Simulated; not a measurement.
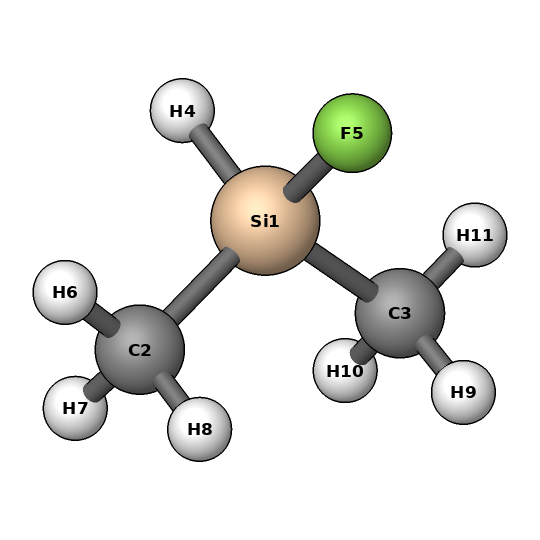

The questions are on Mulliken charges. Computed geometry: PBE0-D4/def2-TZVP optimisation. Properties computed with RKS PBE0-D4/def2-TZVP.

Give the Mulliken charges atom by atom.

```tsv
atom	value (e)
Si1	0.56
C2	−0.51
C3	−0.51
H4	−0.06
F5	−0.33
H6	0.15
H7	0.14
H8	0.14
H9	0.14
H10	0.14
H11	0.15
```

Mulliken values depend strongly on the basis set and can even reverse the polarity of a bond.

Run time: the PBE0-D4/def2-TZVP vibrational analysis behind this (11 atoms in its input) took 2.1 min on 8 threads of Intel Xeon at 2.5 GHz. The host was shared with other jobs. The program was a development build.
